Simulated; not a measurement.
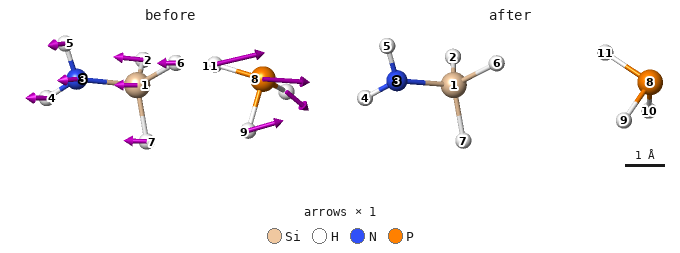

The structure of SiPNH8 before (left) and after (right) a relaxation, at one scale. The purple arrows give the displacements, at their true length.

A ball-and-stick model, seen at a tilt.

The run was meant to prepare an end point of a later path (reaction) calculation, from a guessed geometry; whether the relaxed structure still is that end point isn't judged here.

Computed with RHF/cc-pVDZ.

The input:
```yaml
crystal:
  periodic: [false, false, false]
  atoms:
    - { symbol: Si, position_ang: [0.293368, -0.094134, -0.094674] }
    - { symbol: H, position_ang: [0.339625, -0.147479, 1.374157] }
    - { symbol: "N", position_ang: [1.828582, 0.076248, -0.901091] }
    - { symbol: H, position_ang: [2.460702, -0.704439, -0.875626] }
    - { symbol: H, position_ang: [2.34304, 0.925177, -0.751975] }
    - { symbol: H, position_ang: [-0.549125, 1.058596, -0.495129] }
    - { symbol: H, position_ang: [-0.308382, -1.372631, -0.560045] }
    - { symbol: P, position_ang: [-2.788024, 0.242979, 1.299468] }
    - { symbol: H, position_ang: [-2.763881, -0.811648, 0.347894] }
    - { symbol: H, position_ang: [-3.430838, -0.51084, 2.311165] }
    - { symbol: H, position_ang: [-1.477967, 0.026071, 1.794156] }
basis:
  gaussian: { orbitals: cc-pVDZ }
hamiltonian:
  xc: hf
relax:
  f_tol: 0.03
  max_steps: 50
```

Command:
```bash
dft run input.yaml --threads 1 --pin off --max-ram 2048MiB --backend cpu --events-out ev --progress --plain --runs-dir out
```

Summarise the run.

Over 15 accepted moves (16 points after the start) the energy falls by 34.2 kJ/mol. Largest force component: 0.66 eV/Å at the start, 0.027 eV/Å at the end. The line search rejected the trial step at point 14 of the run, counted from 0. The forces were under the threshold at step 9 (counted from 0), but the run went on from there. H11 moves most after the best rigid fit: 1.35 Å. By element the largest moves are H 1.35 Å, P 1.31 Å, Si 0.61 Å, N 0.58 Å. Among the contacts that change: Si1–H2 1.471 → 1.494 Å.

Limits of the set-up: Hartree-Fock leaves out electron correlation.

Cost: the run behind this (11 atoms in its input) took 26 s of wall time on one thread of Arm Neoverse V2, with a peak memory of 0.16 GiB. The host was shared, and the program was a development build.
